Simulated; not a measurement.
# Stack of Ga2Se2 under silicene, upper layer turned by 180° in a perpendicular field, part 4 of 4

Wanted: the out-of-plane response of the stack of Ga2Se2 under silicene, upper layer turned by 180°. A positive field points along +c.

Plane-wave DFT, PBE-D3(BJ), built-in PAW (the session's first sound run).

So far. Step 10 (With spin-orbit coupling): The gap is 0.13 eV. The band edges sampled here don't span that gap, so no ionisation energy or affinity is read off. Step 12 (With spin-orbit coupling, field -0.2 V/Å): The dipole is -0.139 e·Å, and the gap 0.118 eV.

### Step 14. Varying the input: efield.amplitude = -0.05 (continued)

The electronic bands at the labelled points (eV, zero at the Fermi level of the run, which the smearing sets inside the gap):

```csv
point,band 30,band 31,band 32,band 33,band 34,band 35,band 36,band 37
Γ,-1.50,-0.85,-0.81,-0.81,0.93,1.85,2.61,3.28
M,-2.69,-2.37,-2.23,-0.97,0.51,1.35,1.43,1.81
K,-3.05,-2.56,-2.38,-0.07,0.07,1.79,2.37,3.40
Γ,-1.50,-0.85,-0.81,-0.81,0.93,1.85,2.61,3.28
```

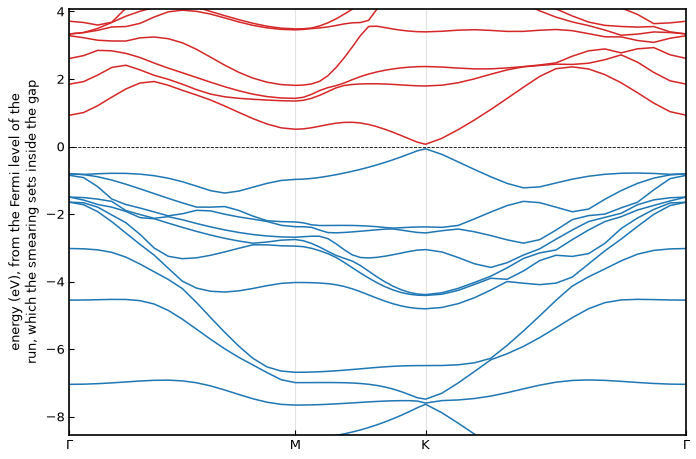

Electronic bands along the path; lines of filled and empty bands in two colours.

| quantity | this run | earlier run | difference |
| --- | --- | --- | --- |
| dipole along the normal (e·Å) | -0.03332 | 0.07210 | -0.11 |
| gap along the path (eV) | 0.1338 | 0.1461 | -0.012 |
| smallest direct gap along the path (eV) | 0.1338 | 0.1461 | -0.012 |

The applied field differs, and the slope found earlier predicts a dipole of -0.0334 e·Å; this run gives -0.0333 e·Å, in line with it.

Besides the dipole, what moves beyond 0.01 in its unit (for the dipole 0.5 % and 5e-5 e·Å): gap along the path (-0.0123 eV) and smallest direct gap along the path (-0.0123 eV).

### Step 15. The same run with other settings

This step: plane-wave DFT, PBE-D3(BJ), built-in PAW, but for the change named below.

Another changed input: it repeats the earlier run at 0.1 V/Å with hamiltonian.pseudopotentials to kind: nc, accuracy: standard.

input.yaml

```yaml
crystal:
  lattice:
    - [3.8021811385, 0.0, 0.0]
    - [-1.9010905693, 3.2927854558, 0.0]
    - [0.0, 0.0, 26.3073898523]
  atoms:
    - { symbol: Se, position: [0.3333333333, 0.6666666667, 0.3421091963] }
    - { symbol: Ga, position: [0.0, 0.0, 0.3864531303] }
    - { symbol: Ga, position: [0.0, 0.0, 0.479490601] }
    - { symbol: Se, position: [0.3333333333, 0.6666666667, 0.5240333748] }
    - { symbol: Si, position: [0.6666666667, 0.3333333333, 0.63689718] }
    - { symbol: Si, position: [0.0, 0.0, 0.6578908037] }
kpoints:
  mp_grid: { grid: [12, 12, 1] }
  band_path:
    path: [[0, 0, 0], [0.5, 0, 0], [0.33333333, 0.33333333, 0], [0, 0, 0]]
    npoints: 16
hamiltonian:
  xc: pbe
  dispersion: d3bj
  pseudopotentials: { kind: nc, accuracy: standard }
scf:
  occupations: { method: fermi_dirac, width: 0.02585 }
  convergence: { dr2_threshold: 1.0e-10 }
efield:
  axis: 3
  dipole_correction: true
  ramp_position: 0.97
  ramp_width: 0.06
  amplitude: 0.1
output:
  write_potential: true
  write_density: true
  volumetric_format: npy
```

Started as:

```
$ dft run input.yaml --threads 4 --pin off --max-ram 6144MiB --backend cpu --events-out ev --progress --plain --runs-dir out
```

Numbers of over 12 decimals in the logs are rounded to 6 here.

The program printed:

```text
[...]
Crystal: 6 atoms, lattice volume = 329.362 Å³
Basis set: ecut = 1170.089609 eV, 30003 PW (Γ)
Bands: 40, of which v1, the nominal top of the filled ones, is band 33 counted from 1 (32 counted from 0)
Symmetry: 6 space group operations
[...]
k-points: 19 of 144 (time reversal used)
[...]
SCF iter   1: F=—  HF=-10993.379096 eV  |F-HF|=—  |Δ(HF+E_count)|=         —  Δρ=2.34e-2  dr2=2.25e0  ethr=3.10e-3  p=0.074 e·Å  D=4.09e-2 V/Å  ΔV_dip=-1.08 eV  dr2_dipole=1.50e-2  V_vac-E_F(+/−)=6.68/5.34 eV  ⟨swp⟩=11.6  Hψ=4113  notcnv=0
[...]
SCF iter  14: F=-10992.768496 eV  HF=-10992.768496 eV  |F-HF|=8.00e-11  |Δ(HF+E_count)|=  9.64e-11  Δρ=6.35e-8  dr2=2.78e-11  ethr=1.00e-12  p=0.073 e·Å  D=3.98e-2 V/Å  ΔV_dip=-1.05 eV  dr2_dipole=1.10e-12  V_vac-E_F(+/−)=5.42/4.05 eV  ⟨swp⟩=12.9  Hψ=2447  notcnv=0
SCF 1 converged in 14 iterations: F = -10992.768496 eV  dr2 = 2.78e-11
[...]
SCF converged after 14 iterations
Free energy (F): -10992.768496 eV
[...]
Internal energy: -10992.768184 eV  (E = F + TS)
E sigma→0 (E₀):  -10992.768340 eV
Entropy (-TS):   -0.000311 eV (-0.052 meV/atom)
Fermi energy:    0.476786 eV
Dipole field:    D = 0.039837 V/Å  (p = 0.072510 e·Å, saw-weighted, corrected)
Work function:   not extracted (applied field tilts the vacuum); planar V_es + V_field profile in the machine report
[...]
--- Band table (eV; the first three rows and the last of 19) ---
  k-point 0: bands = [... 29 lower, -1.1130, -0.4610, -0.3147, -0.3147, 1.3180, 2.2383, 3.0806, 3.8126, ... 3 higher]
  k-point 1: bands = [... 29 lower, -1.2159, -0.9388, -0.4655, -0.3992, 1.7659, 2.6637, 3.3367, 3.6067, ... 3 higher]
  k-point 2: bands = [... 29 lower, -1.6509, -1.4731, -0.8092, -0.4325, 2.3089, 2.6170, 3.0525, 3.7326, ... 3 higher]
  k-point 18: bands = [... 29 lower, -2.6509, -2.1747, -1.9811, 0.4039, 0.5496, 2.1807, 2.7591, 3.8004, ... 3 higher]
```

Wall time 59 s (4 threads of Arm Neoverse V2, shared host); peak memory 2.4 GiB; 3.9 min of CPU time.

This step gave:

```yaml
energy_at_zero_smearing: -10992.7683 eV
dipole_along_the_normal: 0.07251 e·Å
gap_along_the_path: 0.1457 eV
smallest_direct_gap_along_the_path: 0.1457 eV
gap_the_smaller_of_path_and_mesh: 0.1457 eV
```

The electronic bands at the labelled points (eV, zero at the Fermi level of the run, which the smearing sets inside the gap):

| point | band 30 | band 31 | band 32 | band 33 | band 34 | band 35 | band 36 | band 37 |
| --- | --- | --- | --- | --- | --- | --- | --- | --- |
| Γ | -1.59 | -0.94 | -0.79 | -0.79 | 0.84 | 1.76 | 2.60 | 3.34 |
| M | -2.77 | -2.46 | -2.23 | -0.98 | 0.49 | 1.25 | 1.42 | 1.78 |
| K | -3.13 | -2.65 | -2.46 | -0.07 | 0.07 | 1.70 | 2.28 | 3.32 |
| Γ | -1.59 | -0.94 | -0.79 | -0.79 | 0.84 | 1.76 | 2.60 | 3.34 |

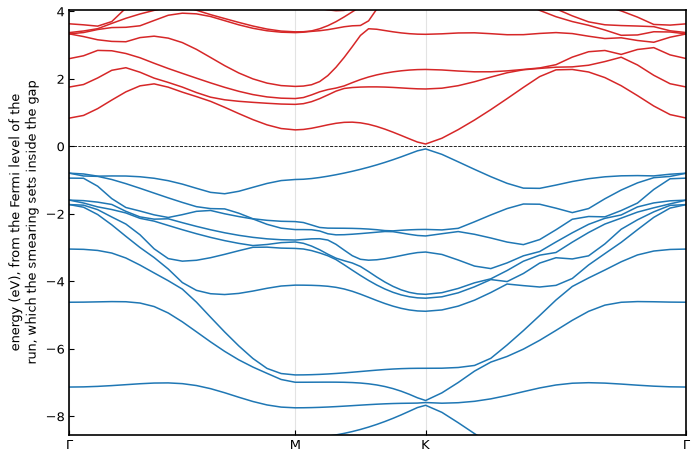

Electronic bands along the path; lines of filled and empty bands in two colours.

```
                               quantity  this run  earlier run  difference
          dipole along the normal (e·Å)   0.07251      0.07210      4.1e-4
                gap along the path (eV)    0.1457       0.1461     -3.7e-4
smallest direct gap along the path (eV)    0.1457       0.1461     -3.7e-4
```

What moves beyond 0.01 in its unit (for the dipole 0.5 % and 5e-5 e·Å): dipole along the normal (+0.000415 e·Å).

### Step 16. Outcome

```yaml
gap_without_field: 0.138 eV
ionisation_energy_upper_face: 4.85 eV
electron_affinity_upper_face: 4.72 eV
step_between_the_vacuum_levels: -0.0263 eV
equivalent_conductor_thickness_atoms_held: 10.2 Å
largest_split_over_2k_that_stays_linear_in_k_at_0_v_a: 0.549 eV Å
largest_split_over_2k_that_stays_linear_in_k_at_minus_0p2_v_a: 0.599 eV Å
```

The induced dipole equals that of a perfect conductor 10.16 Å thick, while the outer atoms lie 8.31 Å apart; an out-of-plane ε follows only once a thickness t is chosen, by 1 − 1/ε = 10.16 Å / t. The two faces differ: the vacuum level above lies 0.03 eV lower than the one below. The gap goes from 0.14 eV to 0.17 eV at 0.35 V/Å. Semilocal functionals give gaps that are too small, and excitons are not included. The field series itself is without spin-orbit coupling.

[Logs are printed without paths, hosts, clocks, repeated set-up lines and the standing remarks that a program may print on its own settings, such as how far it seeks lower states.]

[Hosts, paths, dates, database ids (printed as entryN), source tags and the programs' standing remarks are cut or masked in the printed files.]

[Maps of the electrostatic potential energy from the program leave out the sawtooth potential of an applied field or a dipole correction, so their vacuum need not be flat; planar profiles and work functions include it.]
